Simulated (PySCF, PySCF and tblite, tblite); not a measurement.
# C₆H₁₀N₂: a path driven as rotation about a bond, and NMR exchange

How fast is rotation about a bond in C₆H₁₀N₂ (`C/C(=C/C#N)N(C)C`), and when do the exchanging lines merge?

Programs: PySCF 2.14.0 with density-fitted response routines of our own, and tblite 0.8.0. All values are computed, except where a source is named. Atoms count from 0 throughout.

### 1 The starting structure

18 atoms, charge 0, multiplicity 1; geometry from: force field or distance geometry start.

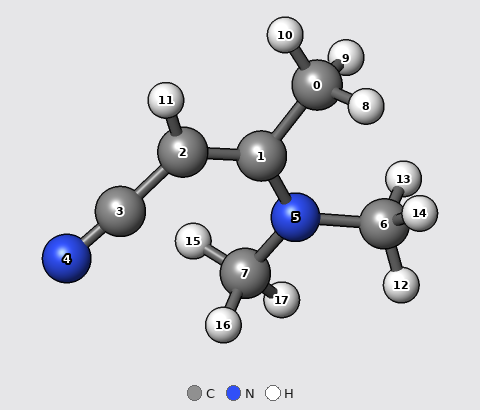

The starting geometry (carbon grey, nitrogen blue, hydrogen white), atoms numbered.

### 2 GFN2-xTB relaxation, start minimum

What the job is given:

```
{"job": {"xc": "GFN2-xTB", "basis": "xTB", "kind": "relax"}, "charge": 0, "multiplicity": 1}
C     -0.332900     1.985000     0.218400
C      0.383500     0.662500     0.080100
C      1.741600     0.709800     0.215700
C      2.637800    -0.364400     0.079900
N      3.403600    -1.241300     0.008400
N     -0.420200    -0.476700    -0.140200
C     -1.824200    -0.372400    -0.539300
C      0.024800    -1.845600     0.148800
H     -0.766900     2.283000    -0.741000
H     -1.147400     1.913100     0.966500
H      0.313600     2.799400     0.543700
H      2.210700     1.665200     0.395600
H     -2.182800    -1.301700    -0.990500
H     -2.446700    -0.170800     0.335900
H     -1.976900     0.423700    -1.276100
H      0.578000    -1.900900     1.095100
H      0.631800    -2.228000    -0.675400
H     -0.836100    -2.533500     0.262800
```

On the command line:

```console
$ OMP_NUM_THREADS=1 python ens_run.py task.json out
```

One launch serves the whole session.

Standard output:

```text
step      E/eV     max force
  0    -645.73665    1.775
  1    -645.73732    4.513
  2    -645.81470    0.655
  3    -645.84304    0.546
  4    -645.88523    0.476
  5    -645.90640    0.349
  6    -645.91730    0.221
  7    -645.92646    0.261
  8    -645.93037    0.155
  9    -645.93287    0.165
 10    -645.93617    0.157
 11    -645.94072    0.238
 12    -645.94536    0.209
 13    -645.94870    0.112
 14    -645.95077    0.102
 15    -645.95244    0.098
 16    -645.95380    0.085
 17    -645.95464    0.059
 18    -645.95521    0.059
 19    -645.95576    0.074
 20    -645.95633    0.076
 21    -645.95687    0.060
 22    -645.95734    0.069
 23    -645.95784    0.068
 24    -645.95846    0.070
 25    -645.95916    0.063
 26    -645.95973    0.052
 27    -645.96016    0.044
 28    -645.96052    0.054
 29    -645.96081    0.047
 30    -645.96101    0.031
 31    -645.96113    0.027
 32    -645.96124    0.031
 33    -645.96141    0.046
 34    -645.96166    0.051
 35    -645.96192    0.037
 36    -645.96212    0.034
 37    -645.96230    0.035
 38    -645.96254    0.046
 39    -645.96290    0.055
 40    -645.96329    0.045
 41    -645.96358    0.033
 42    -645.96378    0.030
 43    -645.96399    0.037
 44    -645.96423    0.042
 45    -645.96443    0.035
 46    -645.96453    0.022
 47    -645.96458    0.020
 48    -645.96463    0.018
 49    -645.96469    0.019
 50    -645.96475    0.016
 51    -645.96479    0.022
 52    -645.96484    0.023
 53    -645.96491    0.021
 54    -645.96500    0.026
 55    -645.96507    0.023
 56    -645.96513    0.019
 57    -645.96519    0.018
 58    -645.96526    0.020
 59    -645.96532    0.020
 60    -645.96537    0.018
 61    -645.96540    0.014
 62    -645.96543    0.013
 63    -645.96546    0.011
 64    -645.96547    0.007
 65    -645.96548    0.018
 66    -645.96548    0.027
 67    -645.96549    0.008
 68    -645.96550    0.013
 69    -645.96551    0.014
 70    -645.96552    0.007
 71    -645.96552    0.008
 72    -645.96553    0.014
 73    -645.96554    0.013
 74    -645.96554    0.007
 75    -645.96554    0.005
 76    -645.96555    0.012
 77    -645.96555    0.017
 78    -645.96556    0.018
 79    -645.96558    0.011
 80    -645.96560    0.011
 81    -645.96562    0.016
 82    -645.96565    0.022
 83    -645.96567    0.018
 84    -645.96568    0.008
 85    -645.96569    0.006
 86    -645.96570    0.009
 87    -645.96571    0.008
 88    -645.96572    0.006
 89    -645.96572    0.006
 90    -645.96573    0.009
 91    -645.96573    0.009
 92    -645.96574    0.009
 93    -645.96575    0.008
 94    -645.96576    0.008
 95    -645.96577    0.008
 96    -645.96578    0.006
 97    -645.96578    0.006
 98    -645.96579    0.006
 99    -645.96580    0.006
100    -645.96580    0.006
101    -645.96581    0.008
102    -645.96581    0.007
103    -645.96582    0.007
104    -645.96583    0.005
105    -645.96583    0.004
106    -645.96583    0.005
107    -645.96583    0.005
108    -645.96584    0.008
109    -645.96585    0.008
110    -645.96585    0.006
111    -645.96586    0.004
112    -645.96586    0.004
113    -645.96586    0.003
```

The energy fell by 0.229 eV, and the atoms moved 0.14 Å (root mean square).

### 3 Relaxed scan, rotation

What the job is given:

```
{"job": {"xc": "GFN2-xTB", "basis": "xTB", "coordinate": [["t", [0, 1, 5, 6], 0.25], ["t", [0, 1, 5, 7], 0.25], ["t", [2, 1, 5, 6], 0.25], ["t", [2, 1, 5, 7], 0.25]], "kind": "drive"}, "charge": 0, "multiplicity": 1}
C     -0.363537     1.973461     0.142205
C      0.337032     0.645040     0.097631
C      1.686085     0.622712     0.264986
C      2.560995    -0.458229     0.174870
N      3.357494    -1.287640     0.095444
N     -0.440318    -0.450548    -0.100368
C     -1.835499    -0.351685    -0.451019
C      0.082920    -1.781996     0.085399
H     -0.700107     2.269039    -0.851797
H     -1.230534     1.934129     0.799252
H      0.312107     2.742063     0.506131
H      2.191562     1.559695     0.456411
H     -2.127394    -1.247164    -0.998313
H     -2.473380    -0.267196     0.437197
H     -2.020774     0.506037    -1.094764
H      0.768554    -1.802688     0.932454
H      0.624315    -2.131905    -0.798421
H     -0.738279    -2.466806     0.291046
```

Standard output:

```text
point  coordinate     E/eV
  0    -65.400     -645.93816
  1    -51.000     -645.85079
  2    -36.000     -645.74673
  3    -20.600     -645.63739
  4     -5.000     -645.60318
  5     10.400     -645.61441
  6     25.900     -645.68267
  7     40.900     -645.78121
  8     55.600     -645.85798
  9     70.400     -645.95542
 10     84.900     -645.95472
 11    100.200     -645.95635
```

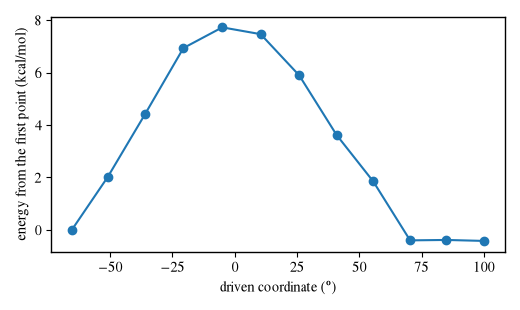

Energy along the scan.

### 4 Nudged elastic band, leg 1

Changed since step 3:

```diff
@@ -1,2 +1,2 @@
-{"job": {"xc": "GFN2-xTB", "basis": "xTB", "coordinate": [["t", [0, 1, 5, 6], 0.25], ["t", [0, 1, 5, 7], 0.25], ["t", [2, 1, 5, 6], 0.25], ["t", [2, 1, 5, 7], 0.25]], "kind": "drive"}, "charge": 0, "multiplicity": 1}
+{"job": {"xc": "GFN2-xTB", "basis": "xTB", "kind": "neb"}, "charge": 0, "multiplicity": 1}
 C     -0.363537     1.973461     0.142205
```

Standard output:

```text
image   E - E0 / eV
  0       0.0000
  1       0.1793
  2       0.3731
  3       0.2549
  4       0.0686
  5       0.0277
  6      -0.0021
```

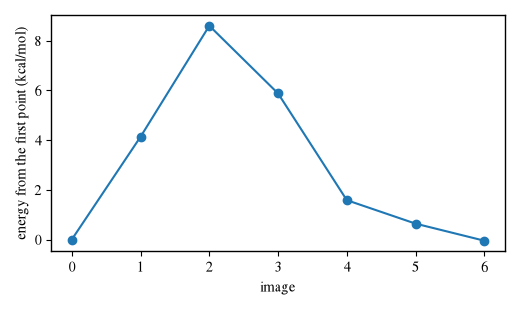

Energy along the band.

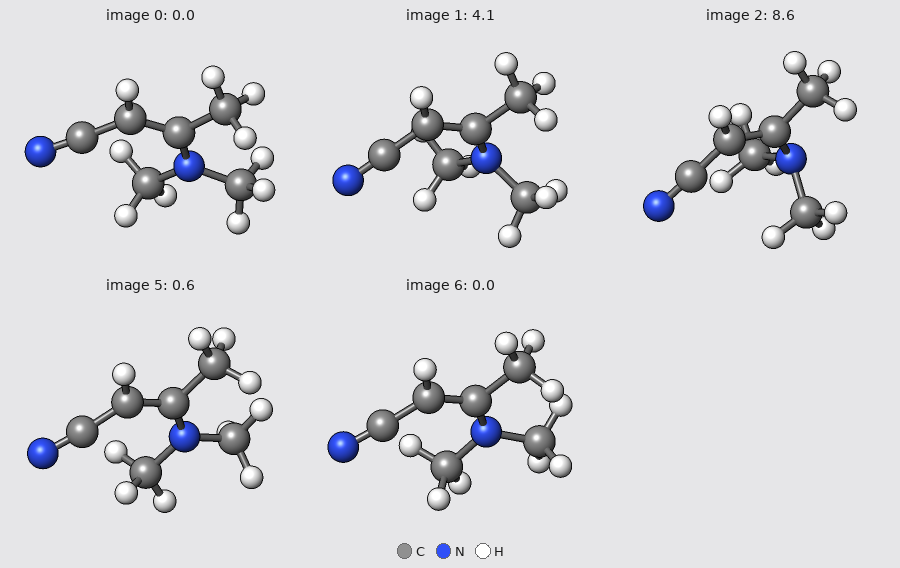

Images along the band, with energies in kcal/mol.

### 5 Saddle search, leg 1

What the job is given:

```
{"job": {"xc": "GFN2-xTB", "basis": "xTB", "kind": "saddle"}, "charge": 0, "multiplicity": 1}
C     -0.285846     2.018142     0.765848
C      0.236166     0.741456     0.187090
C      1.495824     0.640020    -0.262162
C      2.074840    -0.509704    -0.821172
N      2.589191    -1.427185    -1.283821
N     -0.723871    -0.311067     0.191210
C     -1.225057    -0.627545    -1.132643
C     -0.299045    -1.495646     0.914993
H     -0.911789     2.532624     0.037250
H     -0.909805     1.787334     1.626461
H      0.520853     2.682759     1.063691
H      2.157438     1.495898    -0.220675
H     -0.460270    -1.081447    -1.780223
H     -2.053171    -1.327908    -1.029405
H     -1.591765     0.282339    -1.605692
H      0.189566    -1.192220     1.839610
H      0.386345    -2.134390     0.344041
H     -1.189604    -2.073459     1.165599
```

Standard output:

```text
step      E/eV     max force
  0    -645.59277   0.0379
  1    -645.59906   0.1066
  2    -645.59667   0.0400
  3    -645.59934   0.0497
  4    -645.60092   0.0544
  5    -645.60202   0.0504
  6    -645.60280   0.0468
  7    -645.60314   0.1224
  8    -645.60323   0.0254
  9    -645.60366   0.0412
 10    -645.60414   0.0541
 11    -645.60470   0.0347
 12    -645.60494   0.0410
 13    -645.60507   0.0115
 14    -645.60509   0.0037
lowest wavenumbers (cm-1): -72.7 119.2 136.2 143.7 207.9 208.3
```

Point group Cs; 1 imaginary mode, 73i cm⁻¹, carried by C6, C7, C0. Steps downhill from it reached both ends.

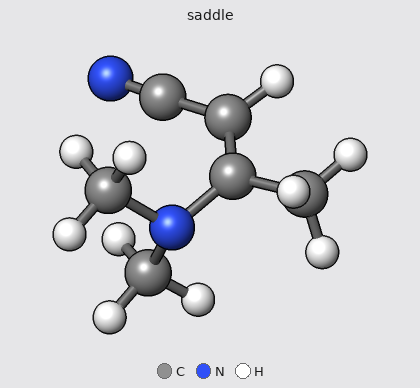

The saddle point.

### 6 Saddle search, other pyramid

What the job is given:

```
{"job": {"xc": "GFN2-xTB", "basis": "xTB", "kind": "saddle"}, "charge": 0, "multiplicity": 1}
C     -0.260180     1.999715     0.828054
C      0.236508     0.745102     0.188863
C      1.481411     0.640450    -0.298039
C      2.020448    -0.501497    -0.912093
N      2.498539    -1.414332    -1.420192
N     -0.745038    -0.290828     0.162196
C     -1.123084    -0.745945     1.487614
C     -1.897008     0.042645    -0.655470
H     -1.134244     2.357921     0.285699
H     -0.583769     1.781557     1.844927
H      0.498644     2.776826     0.847111
H      2.164619     1.477579    -0.236676
H     -1.702066    -0.002219     2.052001
H     -1.724281    -1.648305     1.380332
H     -0.222410    -0.991103     2.049365
H     -1.553851     0.366075    -1.637587
H     -2.522855     0.833508    -0.219901
H     -2.502306    -0.855405    -0.775237
```

Standard output:

```text
step      E/eV     max force
  0    -645.43396   0.6074
  1    -645.51913   0.1664
  2    -645.53762   0.2187
  3    -645.54150   0.2169
  4    -645.54255   0.0385
  5    -645.54285   0.0184
  6    -645.54295   0.0037
lowest wavenumbers (cm-1): -92.3 88.8 99.6 142.3 209.8 222.4
```

Point group Cs; 1 imaginary mode, 92i cm⁻¹, carried by C6, C7, C0. Steps downhill from it reached both ends.

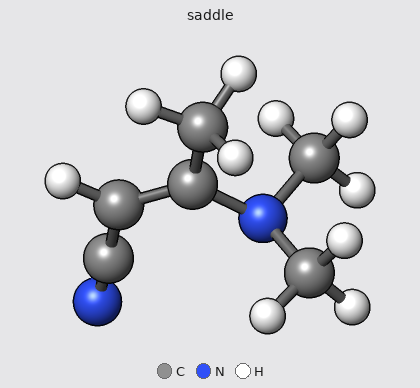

The saddle point.

### 7 Shieldings, start: BP86/pcSseg-1

What the job is given:

```
{"job": {"kind": "nmr", "xc": "BP86", "basis": "pcSseg-1", "pop": false}, "charge": 0, "multiplicity": 1}
C     -0.363537     1.973461     0.142205
C      0.337032     0.645040     0.097631
C      1.686085     0.622712     0.264986
C      2.560995    -0.458229     0.174870
N      3.357494    -1.287640     0.095444
N     -0.440318    -0.450548    -0.100368
C     -1.835499    -0.351685    -0.451019
C      0.082920    -1.781996     0.085399
H     -0.700107     2.269039    -0.851797
H     -1.230534     1.934129     0.799252
H      0.312107     2.742063     0.506131
H      2.191562     1.559695     0.456411
H     -2.127394    -1.247164    -0.998313
H     -2.473380    -0.267196     0.437197
H     -2.020774     0.506037    -1.094764
H      0.768554    -1.802688     0.932454
H      0.624315    -2.131905    -0.798421
H     -0.738279    -2.466806     0.291046
```

Standard output:

```text
coarse grid: 14840 points
cycle   1  E = -343.9123201771  dE =  8.701e-01  |g| = 6.422e-01  |ddm| = 3.900e+00
cycle   2  E = -343.5610875702  dE =  3.512e-01  |g| = 1.313e+00  |ddm| = 2.262e+00
cycle   3  E = -343.9616079890  dE = -4.005e-01  |g| = 4.972e-01  |ddm| = 1.822e+00
cycle   4  E = -344.0220481612  dE = -6.044e-02  |g| = 5.755e-02  |ddm| = 4.252e-01
cycle   5  E = -344.0217335153  dE =  3.146e-04  |g| = 6.746e-02  |ddm| = 1.065e-01
cycle   6  E = -344.0227647741  dE = -1.031e-03  |g| = 1.662e-02  |ddm| = 6.992e-02
cycle   7  E = -344.0228326636  dE = -6.789e-05  |g| = 4.864e-03  |ddm| = 2.032e-02
cycle   8  E = -344.0228376991  dE = -5.035e-06  |g| = 1.325e-03  |ddm| = 4.444e-03
final grid: 142952 points
cycle   9  E = -344.0854790031  dE = -7.750e-05  |g| = 7.766e-03  |ddm| = 5.328e-02
cycle  10  E = -344.0854546945  dE =  2.431e-05  |g| = 1.268e-02  |ddm| = 1.593e-02
cycle  11  E = -344.0854903211  dE = -3.563e-05  |g| = 3.768e-03  |ddm| = 1.079e-02
cycle  12  E = -344.0854932809  dE = -2.960e-06  |g| = 8.580e-04  |ddm| = 3.225e-03
cycle  13  E = -344.0854934029  dE = -1.220e-07  |g| = 3.186e-04  |ddm| = 1.059e-03
cycle  14  E = -344.0854934617  dE = -5.886e-08  |g| = 1.183e-04  |ddm| = 3.519e-04
cycle  15  E = -344.0854934645  dE = -2.723e-09  |g| = 5.060e-05  |ddm| = 1.491e-04
cycle  16  E = -344.0854934651  dE = -6.281e-10  |g| = 1.054e-05  |ddm| = 5.880e-05
converged SCF energy = -344.0854934651

GIAO shielding tensors (ppm)
atom      isotropic    diamagn.    paramagn.     s11        s22        s33       span
  0 C      157.391     250.176     -92.785    141.024    152.352    178.799     37.775
  1 C       26.141     254.770    -228.629    -71.076     22.714    126.787    197.863
  2 C      118.234     256.093    -137.859     63.966    142.483    148.254     84.288
  3 C       57.772     258.690    -200.918    -56.049    -47.416    276.781    332.830
  4 N      -41.301     343.387    -384.688   -209.390   -129.330    214.816    424.206
  5 N      161.134     332.883    -171.749     85.228    175.430    222.745    137.517
  6 C      140.046     247.166    -107.120    115.199    126.239    178.698     63.499
  7 C      136.996     248.801    -111.805    115.281    123.411    172.297     57.016
  8 H       29.628      30.229      -0.601     26.129     27.922     34.833      8.704
  9 H       29.969      30.924      -0.955     25.848     29.138     34.921      9.072
 10 H       30.058      29.664       0.395     25.701     29.668     34.807      9.106
 11 H       27.806      30.326      -2.519     22.807     29.460     31.152      8.345
 12 H       29.127      30.613      -1.486     24.980     27.730     34.671      9.691
 13 H       28.422      30.352      -1.931     24.387     25.960     34.917     10.530
 14 H       28.587      31.355      -2.768     23.978     28.148     33.635      9.657
 15 H       27.440      32.718      -5.278     22.600     27.410     32.310      9.710
 16 H       27.714      32.108      -4.395     23.812     25.996     33.332      9.520
 17 H       29.094      31.404      -2.310     24.950     28.219     34.114      9.164
```

It took 59 s on 1 thread of Arm Neoverse N1, shared host; peak memory 0.65 GiB.

Key values: HOMO -4.98 eV, LUMO -1.19 eV; dipole 6.40 D.

### 8 Shieldings, saddle of leg 1: BP86/pcSseg-1

What the job is given:

```
{"job": {"kind": "nmr", "xc": "BP86", "basis": "pcSseg-1", "pop": false}, "charge": 0, "multiplicity": 1}
C     -0.260180     1.999715     0.828054
C      0.236508     0.745102     0.188863
C      1.481411     0.640450    -0.298039
C      2.020448    -0.501497    -0.912093
N      2.498539    -1.414332    -1.420192
N     -0.745038    -0.290828     0.162196
C     -1.144785    -0.656602    -1.184352
C     -0.370732    -1.445055     0.958735
H     -1.134244     2.357921     0.285699
H     -0.583769     1.781557     1.844927
H      0.498644     2.776826     0.847111
H      2.164619     1.477579    -0.236676
H     -0.356513    -1.179440    -1.743053
H     -2.015689    -1.307908    -1.117064
H     -1.423889     0.244567    -1.729217
H     -0.091722    -1.111845     1.957755
H      0.463823    -2.015646     0.528836
H     -1.237432    -2.100563     1.038510
```

Standard output:

```text
coarse grid: 14840 points
cycle   1  E = -343.9070205292  dE =  8.001e-01  |g| = 6.265e-01  |ddm| = 3.886e+00
cycle   2  E = -343.6421679138  dE =  2.649e-01  |g| = 1.219e+00  |ddm| = 1.876e+00
cycle   3  E = -343.9510646174  dE = -3.089e-01  |g| = 4.936e-01  |ddm| = 1.390e+00
cycle   4  E = -344.0079444953  dE = -5.688e-02  |g| = 5.431e-02  |ddm| = 3.908e-01
cycle   5  E = -344.0084559854  dE = -5.115e-04  |g| = 2.772e-02  |ddm| = 8.215e-02
cycle   6  E = -344.0086037816  dE = -1.478e-04  |g| = 1.063e-02  |ddm| = 3.890e-02
cycle   7  E = -344.0086239953  dE = -2.021e-05  |g| = 4.308e-03  |ddm| = 1.322e-02
cycle   8  E = -344.0086283913  dE = -4.396e-06  |g| = 1.219e-03  |ddm| = 4.554e-03
final grid: 142952 points
cycle   9  E = -344.0702143893  dE = -6.588e-05  |g| = 7.634e-03  |ddm| = 5.804e-02
cycle  10  E = -344.0701656133  dE =  4.878e-05  |g| = 1.621e-02  |ddm| = 1.888e-02
cycle  11  E = -344.0702236838  dE = -5.807e-05  |g| = 4.677e-03  |ddm| = 1.416e-02
cycle  12  E = -344.0702285511  dE = -4.867e-06  |g| = 9.693e-04  |ddm| = 3.749e-03
cycle  13  E = -344.0702287530  dE = -2.019e-07  |g| = 3.506e-04  |ddm| = 1.121e-03
cycle  14  E = -344.0702287479  dE =  5.069e-09  |g| = 8.303e-05  |ddm| = 3.451e-04
cycle  15  E = -344.0702287493  dE = -1.429e-09  |g| = 2.636e-05  |ddm| = 1.036e-04
cycle  16  E = -344.0702287495  dE = -1.304e-10  |g| = 8.949e-06  |ddm| = 3.225e-05
converged SCF energy = -344.0702287495

GIAO shielding tensors (ppm)
atom      isotropic    diamagn.    paramagn.     s11        s22        s33       span
  0 C      152.346     246.458     -94.112    132.095    144.332    180.611     48.515
  1 C       -8.669     256.370    -265.039   -134.297    -10.301    118.590    252.887
  2 C       82.730     255.791    -173.062    -19.832    115.767    152.254    172.087
  3 C       62.409     261.046    -198.637    -50.394    -45.657    283.278    333.671
  4 N      -65.879     342.475    -408.355   -205.672   -176.287    184.322    389.994
  5 N      204.151     326.457    -122.306    147.067    226.863    238.522     91.455
  6 C      137.496     249.248    -111.752    108.798    123.199    180.491     71.693
  7 C      137.514     249.253    -111.739    108.821    123.216    180.505     71.684
  8 H       29.562      29.480       0.082     26.109     28.316     34.261      8.152
  9 H       29.576      29.499       0.077     26.113     28.343     34.270      8.157
 10 H       29.890      29.435       0.456     25.890     28.845     34.935      9.044
 11 H       26.147      30.276      -4.130     22.808     26.109     29.522      6.714
 12 H       28.187      32.753      -4.566     23.207     28.745     32.610      9.403
 13 H       29.197      31.106      -1.910     25.187     26.962     35.440     10.253
 14 H       29.155      31.688      -2.533     25.236     27.145     35.083      9.846
 15 H       29.156      31.688      -2.532     25.242     27.142     35.083      9.841
 16 H       28.184      32.756      -4.572     23.200     28.748     32.602      9.402
 17 H       29.197      31.106      -1.909     25.185     26.963     35.441     10.256
```

It took 60 s on 1 thread of Arm Neoverse N1, shared host; peak memory 0.76 GiB.

In short: HOMO -5.30 eV, LUMO -2.33 eV; dipole 3.72 D.

### 9 Shieldings, end: BP86/pcSseg-1

What the job is given:

```
{"job": {"kind": "nmr", "xc": "BP86", "basis": "pcSseg-1", "pop": false}, "charge": 0, "multiplicity": 1}
C      0.187788     1.502514     1.318505
C      0.381037     0.602466     0.131172
C      1.265215     0.989833    -0.824967
C      1.591848     0.384624    -2.037534
N      1.918159    -0.024235    -3.064637
N     -0.326654    -0.561226     0.127919
C     -0.232525    -1.461202    -0.995560
C     -1.445608    -0.748939     1.020238
H     -0.847417     1.833493     1.391532
H      0.447627     0.985934     2.241977
H      0.820308     2.381036     1.232584
H      1.806965     1.913291    -0.667317
H      0.813955    -1.667057    -1.218391
H     -0.722537    -2.401169    -0.749333
H     -0.698151    -1.047216    -1.895917
H     -1.164714    -0.535818     2.051033
H     -1.768008    -1.787019     0.970576
H     -2.298246    -0.113883     0.751475
```

Standard output:

```text
coarse grid: 14840 points
cycle   1  E = -343.9141539076  dE =  8.681e-01  |g| = 6.411e-01  |ddm| = 3.906e+00
cycle   2  E = -343.5655201337  dE =  3.486e-01  |g| = 1.310e+00  |ddm| = 2.252e+00
cycle   3  E = -343.9624669475  dE = -3.969e-01  |g| = 4.984e-01  |ddm| = 1.814e+00
cycle   4  E = -344.0230985176  dE = -6.063e-02  |g| = 5.586e-02  |ddm| = 4.243e-01
cycle   5  E = -344.0228357392  dE =  2.628e-04  |g| = 6.439e-02  |ddm| = 1.031e-01
cycle   6  E = -344.0237698454  dE = -9.341e-04  |g| = 1.679e-02  |ddm| = 6.751e-02
cycle   7  E = -344.0238410616  dE = -7.122e-05  |g| = 4.889e-03  |ddm| = 2.044e-02
cycle   8  E = -344.0238461743  dE = -5.113e-06  |g| = 1.313e-03  |ddm| = 4.498e-03
final grid: 142952 points
cycle   9  E = -344.0856844086  dE = -7.726e-05  |g| = 7.350e-03  |ddm| = 5.093e-02
cycle  10  E = -344.0856606078  dE =  2.380e-05  |g| = 1.231e-02  |ddm| = 1.602e-02
cycle  11  E = -344.0856940300  dE = -3.342e-05  |g| = 4.038e-03  |ddm| = 1.120e-02
cycle  12  E = -344.0856976917  dE = -3.662e-06  |g| = 7.987e-04  |ddm| = 3.448e-03
cycle  13  E = -344.0856978132  dE = -1.214e-07  |g| = 3.845e-04  |ddm| = 1.103e-03
cycle  14  E = -344.0856978497  dE = -3.646e-08  |g| = 1.358e-04  |ddm| = 4.491e-04
cycle  15  E = -344.0856978534  dE = -3.763e-09  |g| = 4.467e-05  |ddm| = 1.490e-04
cycle  16  E = -344.0856978539  dE = -4.621e-10  |g| = 9.697e-06  |ddm| = 4.836e-05
converged SCF energy = -344.0856978539

GIAO shielding tensors (ppm)
atom      isotropic    diamagn.    paramagn.     s11        s22        s33       span
  0 C      156.406     249.939     -93.532    139.810    151.244    178.164     38.354
  1 C       26.695     254.869    -228.174    -71.331     22.867    128.548    199.878
  2 C      116.339     255.905    -139.566     62.754    140.121    146.142     83.388
  3 C       57.522     258.519    -200.996    -57.293    -47.274    277.134    334.427
  4 N      -39.497     343.151    -382.648   -207.369   -132.025    220.902    428.271
  5 N      157.882     331.857    -173.975     78.246    173.963    221.436    143.190
  6 C      136.144     248.915    -112.771    111.562    124.212    172.657     61.095
  7 C      137.708     247.382    -109.674    107.886    126.390    178.847     70.961
  8 H       29.793      30.535      -0.741     25.974     28.878     34.528      8.554
  9 H       29.695      30.471      -0.776     25.862     28.184     35.040      9.178
 10 H       30.108      29.740       0.367     25.797     29.746     34.780      8.983
 11 H       27.689      30.254      -2.564     22.665     29.362     31.041      8.376
 12 H       26.916      32.726      -5.810     21.640     26.962     32.146     10.506
 13 H       29.169      31.640      -2.470     25.122     28.455     33.932      8.810
 14 H       27.944      32.174      -4.230     24.070     26.355     33.406      9.335
 15 H       28.287      31.108      -2.821     23.753     27.620     33.486      9.733
 16 H       29.277      30.875      -1.599     25.252     28.138     34.439      9.186
 17 H       28.504      30.628      -2.123     24.734     25.939     34.840     10.105
```

Run time: 60 s. Hardware: 1 thread of Arm Neoverse N1, shared host; peak memory 0.76 GiB.

In short: HOMO -5.06 eV, LUMO -1.26 eV; dipole 6.31 D.

(Part 1 of 2 ends here.)
